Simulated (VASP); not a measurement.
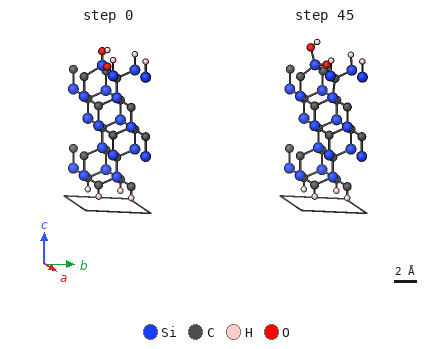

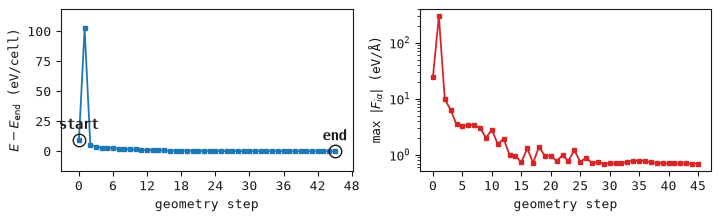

First and last geometry of a relaxation of a slab of composition Si10H4C10O, with the history of the run. The picture is a ball-and-stick view of the cell of the calculation, outlined in the plane, without the vacuum (origin shifted), seen slightly off an axis.

The run lets the atoms move in a fixed cell. 12 atoms are held fixed.

These are results of Kohn-Sham DFT of a periodic cell, PBE, VASP PAW PBE potentials, recommended (VASP 6.6.1), not measurements.

The input:
```
ALGO = Fast ; EDIFF = 1E-6
EDIFFG = -0.005 ; ENCUT = 450
GGA = PE ; IBRION = 2
ISIF = 2 ; ISMEAR = 0
LASPH = True ; LCHARG = False
LREAL = False ; LWAVE = False
NELM = 60 ; NSW = 60
PREC = Accurate ; SIGMA = 0.03
```

Launched with:
```bash
cat potpaw_PBE.64/Si/POTCAR potpaw_PBE.64/C/POTCAR potpaw_PBE.64/H/POTCAR potpaw_PBE.64/O/POTCAR > POTCAR
mpirun -np 4 vasp_std > vasp.out
```

Read the history and describe the run.

Answer. The run was cut off at its time limit before the relaxation converged, so the last structure is only a point on the way. The energy falls by 9.487 eV per cell of the calculation in 45 geometry steps. Largest force component: 25 eV/Å at the start, 0.7 eV/Å at the end. The atom that moves furthest is an H atom (1.16 Å at 61° to the normal (+c side)). By element the largest moves are H 1.16 Å, O 0.89 Å, Si 0.34 Å, C 0.29 Å. The lattice vectors keep their values. Among the contacts that change: O–O 1.774 → 2.462 Å, C–Si 2.007 → 2.581 Å, Si–Si 3.096 → 3.521 Å, Si–Si 3.096 → 2.695 Å. Among the angles between lasting bonds that change: C–Si–O 144.0° → 113.4°, Si–O–Si 157.1° → 138.3°, Si–O–C 93.6° → 112.0°. At step 1 the optimiser overshot: the energy rose above the start, and later steps came back.

Cost: the PBE relaxation behind this (50 atoms in its input) was stopped at its time limit after 2.5 h of wall time on 4 MPI ranks of AMD EPYC 9R45 (Zen 5). The host was shared, so the time is rough.
